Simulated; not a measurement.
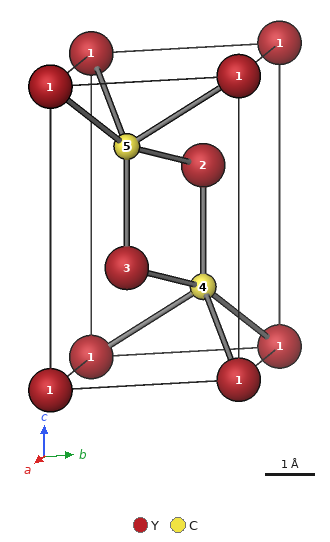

Fig. 1: The structure (ball-and-stick view of the cell of the calculation, seen slightly off an axis; atoms are numbered from 1 in the order of the input). Near neighbours in the crystal (not all of them lie inside the picture): Y has 6 C at 2.84 Å; Y has 4 C at 2.47 to 2.55 Å; C has 7 Y at 2.47 to 2.84 Å.

**Run report: Y3C2, single-point calculation**

- system: Y3C2 (P-3m1, 5 atoms in the cell)
- method: DFT PBE, scalar-relativistic, plane waves, PAW, spin-polarised

The structure was built on a prototype by a generator; it need not be a known phase. It belongs to a series of runs on one base structure; here: anti-A-type sesquioxide type (P-3m1, No. 164). Figures and captions count atoms from 1; the log counts them from 0 in places.

### Input
```yaml
crystal:
  lattice:
    - [4.1044515948, 0.0, 0.0]
    - [-2.0522257974, 3.5545593497, 0.0]
    - [0.0, 0.0, 6.3858599686]
  atoms:
    - { symbol: "Y", position: [0.0, 0.0, 0.0] }
    - { symbol: "Y", position: [0.3333333333, 0.6666666667, 0.645] }
    - { symbol: "Y", position: [0.6666666667, 0.3333333333, 0.355] }
    - { symbol: C, position: [0.3333333333, 0.6666666667, 0.245], spin: 1.0 }
    - { symbol: C, position: [0.6666666667, 0.3333333333, 0.755], spin: 1.0 }
basis:
  ecutwfc: 420
kpoints:
  mp_grid: { grid: [6, 6, 4] }
hamiltonian:
  xc: pbe
scf:
  occupations: { method: gaussian, width: 0.1 }
  lower_state_search: "off"
output:
  forces: true
  stress: true
  eigenvalues: true
  populations: true
magnetization:
  spin_polarized: true
```

Run on 1 thread of Arm Neoverse V1, 112 GiB of memory available, shared host.

Command:
```bash
dft run input.yaml --threads 1 --pin off --max-ram 2560MiB --backend cpu --events-out ev --progress --plain --runs-dir out
```

### What the program printed
```
Engine: dft, aarch64-unknown-linux-gnu
Pseudopotentials: kind: paw
Pseudopotential: Y, paw, valence charge 11, recommended cutoff 420 eV (normal), Y.paw
Pseudopotential: C, paw, valence charge 4, recommended cutoff 420 eV (normal), C.paw
Functional definition: PBE
  parameter kappa = 0.804
  parameter beta = 0.06672455060314922
  exchange = pbe_x(kappa = kappa, mu = beta*pi^2/3)
  correlation = pbe_c(beta = beta)
Crystal: 5 atoms, lattice volume = 93.167 Å³
Basis set: ecut = 420 eV, 1797 PW (Γ), exchange–correlation on 60×60×90 points (8 copies of the dense FFT grid, shifted against one another)
Bands: 27, of which v1, the nominal top of the filled ones, is band 21 counted from 1 (20 counted from 0)
Symmetry: 12 space group operations
Space group: P-3m1 (ITA 164), of the structure as read, at distance tolerance 4.5e-5 Å
Magnetic group: BNS 164.85 (UNI 1315), of the structure as read, at distance tolerance 4.5e-5 Å
k-points: 24 of 144
Non-local potential: Y, projectors of the file, l = 0: 3, l = 1: 2, l = 2: 2, l = 3: 1
Non-local potential: C, projectors of the file, l = 0: 2, l = 1: 2, l = 2: 1
PAW form: soft (Blöchl's): semilocal exchange-correlation on the pseudo side does not see the compensation charge
PAW one-centre angular grid: Y, 590 points (default); XC on 64 Gauss nodes
PAW one-centre angular grid: C, 110 points (default); XC on 64 Gauss nodes
Initial density: superposition of atomic densities (chi_scale 0.1, normalization cell, long waves kept (reshape's long-wave potential 0.02 eV rms))
Starting moments: Σ|m| = 2 μB on 2 of 5 sites
Initial wavefunctions: pseudopotential atomic-orbital guess
Functional: x = pbe(κ = 0.804, μ = 0.2195149727645171), c = pbe(β = 0.06672455060314922)
SCF iter   1: F=—  HF=-12048.718234 eV  |F-HF|=—  |Δ(HF+E_count)|=         —  Δρ=4.59e-2 (↑1.84e-2 ↓4.59e-2)  dr2=7.10e0  dr2_m=3.47e-1  M=0.245 μB ∫|m|=0.636 μB  β_m=0.30  ethr=3.10e-3  ⟨swp⟩=4.7  Hψ=5074  notcnv=0
preconditioner: auto → Kerker (q_TF=auto, 2.379 Å⁻¹)  [metal: Δε(μ)=0.098 eV  Ē_g=6.449 eV  σ=0.100 eV  W_gap=0.42  n_scr=22 (ndim 8)  ℏωp=15.9 eV  f_vac=0.000  D(μ)=2.61/eV (n_scr^D=22)]
spin=Collinear: Kerker preconditioning applied to the charge; magnetization (m = ρ↑ − ρ↓) channel mixes plain (no charge-response kernel on spin).
SCF iter   2: F=—  HF=-12048.007572 eV  |F-HF|=—  |Δ(HF+E_count)|=   7.11e-1  Δρ=2.84e-2 (↑1.49e-2 ↓2.84e-2)  dr2=2.64e0  dr2_m=1.96e-1  M=0.169 μB ∫|m|=0.535 μB  β_m=0.30  ethr=3.10e-3  ⟨swp⟩=2.0  Hψ=2215  notcnv=0  defer=53
SCF iter   3: F=—  HF=-12047.678834 eV  |F-HF|=—  |Δ(HF+E_count)|=   3.29e-1  Δρ=1.72e-2 (↑1.72e-2 ↓1.21e-2)  dr2=3.56e-1  dr2_m=1.20e-1  M=0.090 μB ∫|m|=0.482 μB  β_m=0.30  ethr=3.10e-3  ⟨swp⟩=2.0  Hψ=1888  notcnv=0  defer=53
SCF iter   4: F=—  HF=-12047.685129 eV  |F-HF|=—  |Δ(HF+E_count)|=   6.29e-3  Δρ=1.00e-2 (↑8.89e-3 ↓1.00e-2)  dr2=3.64e-2  dr2_m=7.12e-2  M=0.035 μB ∫|m|=0.420 μB  β_m=0.30  ethr=8.67e-4  ⟨swp⟩=2.1  Hψ=1970  notcnv=0  defer=60
SCF iter   5: F=—  HF=-12047.714229 eV  |F-HF|=—  |Δ(HF+E_count)|=   2.91e-2  Δρ=7.36e-3 (↑7.36e-3 ↓7.09e-3)  dr2=1.18e-2  dr2_m=4.33e-2  M=0.005 μB ∫|m|=0.367 μB  β_m=0.30  ethr=8.87e-5  ⟨swp⟩=1.8  Hψ=1514  notcnv=0  defer=60
SCF iter   6: F=—  HF=-12047.731828 eV  |F-HF|=—  |Δ(HF+E_count)|=   1.76e-2  Δρ=5.93e-3 (↑5.31e-3 ↓5.93e-3)  dr2=1.29e-3  dr2_m=2.68e-2  M=-0.017 μB ∫|m|=0.321 μB  β_m=0.30  ethr=2.88e-5  ⟨swp⟩=2.0  Hψ=1630  notcnv=0  defer=60
SCF iter   7: F=—  HF=-12047.743044 eV  |F-HF|=—  |Δ(HF+E_count)|=   1.12e-2  Δρ=4.46e-3 (↑4.46e-3 ↓4.43e-3)  dr2=2.49e-4  dr2_m=1.68e-2  M=-0.032 μB ∫|m|=0.282 μB  β_m=0.30  ethr=3.15e-6  ⟨swp⟩=2.0  Hψ=1656  notcnv=0  defer=60
Mixer restart at iter 7: flushing history
spin-set hold released at iteration 7 (site moments contracting): the magnetisation degrees of freedom join the quasi-Newton model from the next iteration; the mixer history was flushed
SCF iter   8: F=—  HF=-12047.750086 eV  |F-HF|=—  |Δ(HF+E_count)|=   7.04e-3  Δρ=3.54e-3 (↑3.52e-3 ↓3.54e-3)  dr2=1.54e-4  dr2_m=1.06e-2  M=-0.042 μB ∫|m|=0.249 μB  β_m=0.56  ethr=6.07e-7  ⟨swp⟩=2.0  Hψ=1651  notcnv=0  defer=60
SCF iter   9: F=—  HF=-12047.761978 eV  |F-HF|=—  |Δ(HF+E_count)|=   1.19e-2  Δρ=6.70e-4 (↑6.70e-4 ↓5.79e-4)  dr2=2.28e-5  dr2_m=3.31e-4  M=-0.061 μB ∫|m|=0.120 μB  β_m=0.82  ethr=3.75e-7  ⟨swp⟩=3.0  Hψ=2493  notcnv=0  defer=60
SCF iter  10: F=—  HF=-12047.762575 eV  |F-HF|=—  |Δ(HF+E_count)|=   5.97e-4  Δρ=2.15e-4 (↑1.63e-4 ↓2.15e-4)  dr2=1.28e-5  dr2_m=2.95e-5  M=-0.047 μB ∫|m|=0.072 μB  β_m=0.91  ethr=5.57e-8  ⟨swp⟩=3.0  Hψ=2586  notcnv=0  defer=60
SCF iter  11: F=—  HF=-12047.762746 eV  |F-HF|=—  |Δ(HF+E_count)|=   1.71e-4  Δρ=1.34e-4 (↑1.34e-4 ↓1.00e-4)  dr2=8.32e-6  dr2_m=1.06e-5  M=-0.031 μB ∫|m|=0.046 μB  β_m=0.96  ethr=3.13e-8  ⟨swp⟩=2.5  Hψ=2290  notcnv=0  defer=60
SCF iter  12: F=—  HF=-12047.762825 eV  |F-HF|=—  |Δ(HF+E_count)|=   7.81e-5  Δρ=5.92e-5 (↑5.30e-5 ↓5.92e-5)  dr2=5.41e-7  dr2_m=2.61e-6  M=-0.015 μB ∫|m|=0.022 μB  β_m=0.98  ethr=2.03e-8  ⟨swp⟩=2.2  Hψ=2256  notcnv=0  defer=60
iter 13 did not close the SCF: its close was put off for a magnetic moment that had not settled (scf_convergence_deferred on its scf_iter line)
SCF iter  13: F=-12047.762851 eV  HF=-12047.762851 eV  |F-HF|=4.56e-8  |Δ(HF+E_count)|=   2.65e-5  Δρ=6.07e-6 (↑5.29e-6 ↓6.07e-6)  dr2=7.35e-8  dr2_m=1.83e-8  M=-0.000 μB ∫|m|=0.001 μB  β_m=0.99  ethr=2.44e-10  ⟨swp⟩=8.6  Hψ=7213  notcnv=0
iter 14 did not close the SCF: its close was put off for a magnetic moment that had not settled (scf_convergence_deferred on its scf_iter line)
SCF iter  14: F=-12047.762851 eV  HF=-12047.762851 eV  |F-HF|=6.86e-10  |Δ(HF+E_count)|=   1.10e-7  Δρ=1.32e-6 (↑8.30e-7 ↓1.32e-6)  dr2=4.92e-9  dr2_m=3.58e-10  M=0.000 μB ∫|m|=0.000 μB  β_m=0.99  ethr=1.79e-10  ⟨swp⟩=2.0  Hψ=4576  notcnv=0
SCF iter  15: F=-12047.762851 eV  HF=-12047.762851 eV  |F-HF|=5.46e-12  |Δ(HF+E_count)|=   1.61e-9  Δρ=3.10e-7 (↑3.10e-7 ↓2.93e-7)  dr2=3.42e-10  dr2_m=3.27e-11  M=-0.000 μB ∫|m|=0.000 μB  ethr=1.20e-11  ⟨swp⟩=1.2  Hψ=3310  notcnv=0
WARN: the starting moments were not kept: the SCF closed with an absolute magnetisation of 2.8e-5 μB, where they sum to 2 μB in size (2 sites). That is at most 0.1 of that sum. Measured as dr2_m measures the in/out step, that magnetisation stands 3.8e-11 eV from none, at or under the dr2_threshold of 1.0e-7 eV: it is no larger than a step whose dr2_m would equal this threshold. The system may hold no moment; this SCF shows only that its start led to no more than that. To try another start: raise the starting moments (crystal.atoms[].spin, magnetization.per_species, magnetization.initial_magnetization, or on a non-collinear deck that types none of these the spinor_matrix: blocks that start its atoms; where the total moment is fixed, keep their sum and leave initial_magnetization as it is; typed ones take the place of any that the run laid by itself, positive ones on a crystal's lanthanoids without a Hubbard term where scf.initial_density.shell_occupations: [] is typed) or, if the notice of its spin-set hold's release reads "site moments contracting" or "site moments show no strong build", lengthen the hold (scf.mixing.spin_hold: { on: { confirm: 4 } }). Each may lead to a state that holds a moment. A second SCF, from the converged charge density, with the starting moments and any scf.initial_density.shell_occupations laid on it anew, would have followed, and was not run: the deck does not ask for one (magnetization.retry_lost_moments is false, the default). To let it run, set magnetization.retry_lost_moments: true and run the deck again, where that key's refused combinations let it; where memory then withholds it, that run's warning says so.
SCF 1 converged in 15 iterations: F = -12047.762851 eV  dr2 = 3.42e-10
  greatest PAW one-centre occupation: 0.993 electrons in one spin orbital (limit 2), on the Y atom at site 2 (counted from 0), in its partial waves of l = 0
```

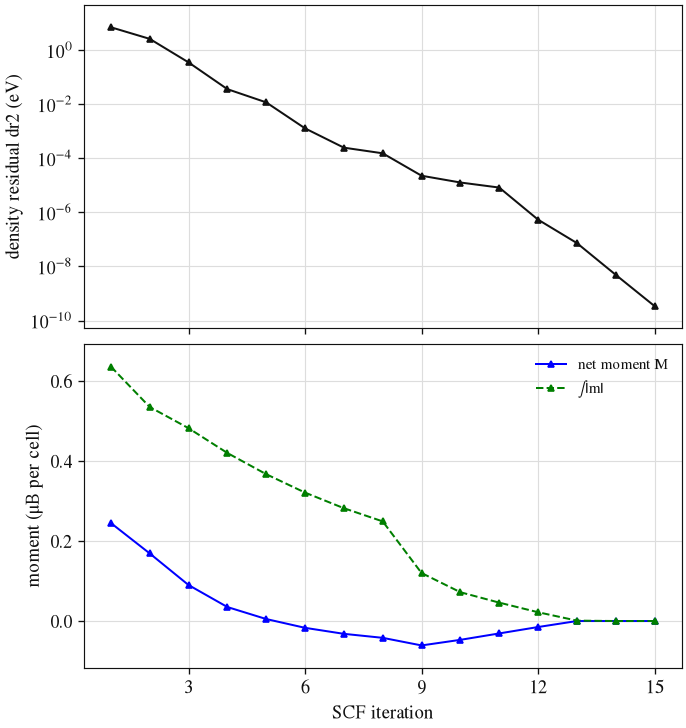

Fig. 2: Convergence of the self-consistent field: density residual dr2 and magnetic moment against the SCF iteration. The residual falls at every step. The net moment goes from 0.2 to 0.0 μB per cell, and ∫|m| falls to zero.

```
SCF converged after 15 iterations
Magnetization: -0.0000 μB (20.5000 up, 20.5000 down)
Absolute magnetization: 0.0000 μB (∫|ρ↑−ρ↓|, with the PAW one-centre terms)
Spin contamination: 0.0000 ħ² per cell (⟨S²⟩ above its minimum at these occupations)
Per-site moments (μB) at R_I (Å): [(-3.7400013397974583e-6, 1.1713314702879987), (-1.3839878744544087e-6, 1.0195458050000725), (-1.3839878744388824e-6, 1.0195458050000725), (4.044952403018914e-6, 1.0195458050000725), (4.044952403044214e-6, 1.0195458050000725)]
Free energy (F): -12047.762851 eV
Harris-Foulkes:  -12047.762851 eV  (|F-HF|=5.46e-12)
Internal energy: -12047.748491 eV  (E = F + TS)
E sigma→0 (E₀):  -12047.755671 eV
Entropy (-TS):   -0.014361 eV (-2.872 meV/atom)
Fermi energy:    11.582937 eV
--- Per-component energies (eV) ---
  E_band       = -246.708945
  E_kinetic    = 1091.099600
  E_local      = -1757.257710  (includes V_loc(G=0)·N_el)
  E_nonlocal   = 202.668395
  E_hartree    = 553.669564
  E_xc         = -618.272842
  E_vxc        = -719.306145  (∫ρ·V_xc dr)
  E_paw        = -8673.114127  (= ΣΔE_a)
  E_vpaw       = -171.252510  (= ΣTr[D̂ρ^β])
  E_aug_tail   = 0.000020  (compensation charges beyond the density's cutoff)
  E_ewald      = -2846.541389
  E_smearing   = -0.014361  (= −TS)
  E_closure    = 0.000000  (closes the sum)
  Σ components = -12047.762851   (vs F -12047.762851, Δ=0.00e0)
--- Forces (eV/Å), atoms counted from 1 ---
  atom   1  Y      0.00000000    -0.00000000     0.00000000
  atom   2  Y     -0.00000000    -0.00000000     1.07630538
  atom   3  Y      0.00000000     0.00000000    -1.07630538
  atom   4  C      0.00000000    -0.00000000    -0.67978805
  atom   5  C     -0.00000000     0.00000000     0.67978805
  max |Σ_I F_I| component: 2.22e-16 eV/Å
--- Stress (GPa, compression-positive) ---
       -3.628059      -0.000000       0.000000
        0.000000      -3.628059      -0.000000
        0.000000      -0.000000       6.788133
  P = ⅓ Tr σ = -0.1560 GPa (-1.560 kbar)
--- Band table (eV; the first three rows and the last of 48) ---
  k-point 0 ↑: bands = ["-31.2224", "-30.6642", "-30.4167", "-11.3857", "-11.1672", "-11.1672", "-11.0781", "-10.8219", "-10.8219", "-10.3903", "-10.3350", "-10.3350", "1.6296", "2.6172", "8.3043", "9.1830", "9.1830", "9.2000", "9.2000", "10.0490", "11.4486", "11.4486", "12.4329", "13.6113", "15.3461", "15.3461", "15.5859"]
  k-point 1 ↑: bands = ["-31.2212", "-30.6686", "-30.4136", "-11.4298", "-11.1753", "-11.1753", "-10.9805", "-10.8042", "-10.8042", "-10.4491", "-10.3451", "-10.3451", "1.8012", "2.5112", "7.8653", "8.7561", "8.7561", "9.6940", "9.6940", "10.1324", "11.8128", "11.8128", "12.8454", "13.8044", "14.0784", "14.0784", "15.0124"]
  k-point 2 ↑: bands = ["-31.2199", "-30.6728", "-30.4106", "-11.4619", "-11.1828", "-11.1828", "-10.8733", "-10.7864", "-10.7864", "-10.5295", "-10.3558", "-10.3558", "2.1528", "2.2252", "7.5220", "8.5903", "8.5903", "9.9376", "9.9376", "10.1453", "12.6013", "12.6013", "12.9665", "12.9665", "13.2628", "13.6062", "14.4658"]
  k-point 23 ↓: bands = ["-31.2057", "-30.5346", "-30.5346", "-11.4586", "-11.4586", "-11.4441", "-10.9525", "-10.9525", "-10.8492", "-10.3276", "-10.3200", "-10.3200", "2.7767", "2.7767", "8.8229", "8.8229", "8.9388", "9.8614", "9.8614", "10.1236", "11.2691", "12.6436", "12.6436", "13.0925", "13.1113", "15.9132", "15.9645"]
--- Löwdin populations: 5 sites ---
  site symbol       q [e]    m [muB]
     0      Y     10.2750    -0.0000
     1      Y     10.4966    -0.0000
     2      Y     10.4966    -0.0000
     3      C      4.7988     0.0000
     4      C      4.7988     0.0000
  spilling = 0.003274 (of n_electrons = 41.000000)
```

### File populations.tsv
```
# site	symbol	l	j	q_up	q_dn
# orbitals = lowdin
# n_electrons = 41.000000
# spilling = 0.003274
0	Y	0_4S	-	0.974443	0.974443
0	Y	0_5S	-	0.230569	0.230569
0	Y	1_4P	-	2.982186	2.982186
0	Y	2_4D	-	0.950304	0.950312
1	Y	0_4S	-	0.967173	0.967173
1	Y	0_5S	-	0.232045	0.232045
1	Y	1_4P	-	2.967751	2.967751
1	Y	2_4D	-	1.081309	1.081314
2	Y	0_4S	-	0.967173	0.967173
2	Y	0_5S	-	0.232045	0.232045
2	Y	1_4P	-	2.967751	2.967751
2	Y	2_4D	-	1.081309	1.081314
3	C	0_2S	-	0.679543	0.679543
3	C	1_2P	-	1.719865	1.719861
4	C	0_2S	-	0.679543	0.679543
4	C	1_2P	-	1.719865	1.719861
```

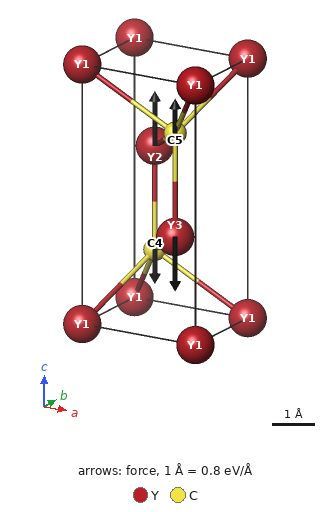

Fig. 3: Forces on the atoms as black arrows (ball-and-stick view of the cell of the calculation, seen slightly off an axis; atoms are numbered from 1 in the order of the input). The largest act on Y2, Y3 (1.08 eV/Å); C4, C5 (0.68 eV/Å). The geometry is not a stationary point of this energy.

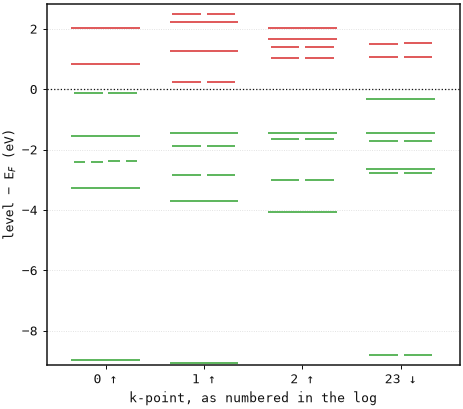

Fig. 4: Kohn–Sham levels near the Fermi level (dotted) at the few k-points that the log prints; levels within 0.02 eV of each other stand side by side. The system is metallic on the full mesh.

### Key numbers

- outcome: converged
- space group (tolerance 0.01 Å): P-3m1 (164)
- electrons treated: 41
- free energy: −12047.7629 eV
- Fermi energy: 11.583 eV
- gap on the k-point mesh: none (metallic)
- net moment of the cell: 0.00 μB
- integrated absolute moment: 0.00 μB
- pressure: −0.16 GPa
- largest force (length of the vector): 1.076 eV/Å
- wall time: 14 s
- peak memory: 0.4 GiB

### Remarks

Warnings of the run: some starting moments were not kept.
